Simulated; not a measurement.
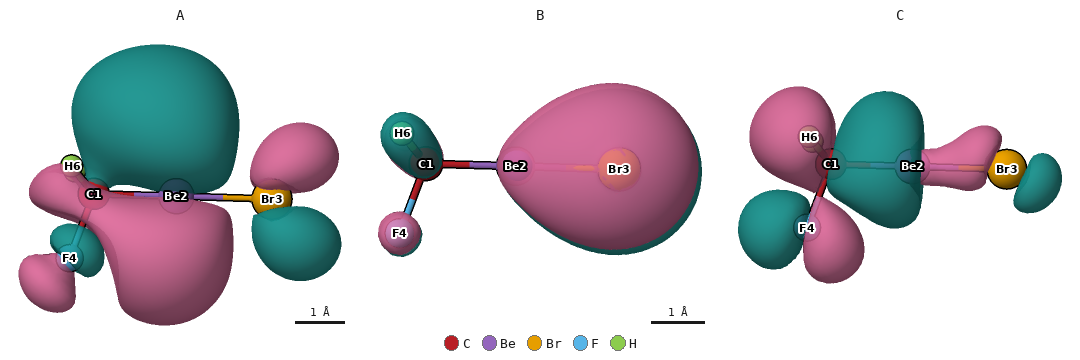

Figure. CH2BeBrF. Three frontier orbitals at ±0.06 Å⁻³ᐟ² (teal and pink are the two phases), in no order.

Geometry: B3LYP-D3(BJ)/def2-SVP.

These are results of isolated molecule in a Gaussian basis; Kohn-Sham density functional theory, functional PBE0, not measurements.

Input

```
crystal:
  periodic: [false, false, false]
  atoms:
    - {symbol: C, position_ang: [-0.100713, -1.181871, -0.101556]}
    - {symbol: Be, position_ang: [-0.819474, -0.008602, -1.091242]}
    - {symbol: Br, position_ang: [-1.651900, 1.343713, -2.238122]}
    - {symbol: F, position_ang: [-0.384916, -2.455657, -0.626390]}
    - {symbol: H, position_ang: [-0.466570, -1.152287, 0.944368]}
    - {symbol: H, position_ang: [1.000624, -1.077244, -0.032285]}
basis:
  gaussian: {orbitals: def2-TZVPD}
magnetization: {spin_polarized: false}
hamiltonian: {xc: pbe0}
output: {forces: true, orbitals: {seedname: orbitals}}
```

Launched as:

```sh
dft run input.yaml --threads 1 --pin off --max-ram 2610MiB --events-out events.jsonl --progress --plain --runs-dir runs
```

Order the three orbitals by energy and name them.

Answer. B is the HOMO−1 (−9.02 eV). Its weight (Hirshfeld) is mainly on Br3 (about 90 %); largely a lone pair of Br3. C is the HOMO (−8.49 eV). Its weight (Hirshfeld) is mainly on C1 (about 40 %), F4 (about 30 %) and Be2 (about 15 %); π-antibonding (π*) across C1–F4. A is the LUMO (−0.95 eV). By Hirshfeld shares it lies mainly on Be2 (about 55 %), Br3 (about 15 %), C1 (about 15 %) and F4 (about 10 %).

What is the HOMO–LUMO gap?

Answer. 7.54 eV between the orbital energies.

The run behind this (6 atoms in its input) took 17 s on one thread of AMD EPYC (Zen 3). The host was shared, so the time is rough. The program was a development build.
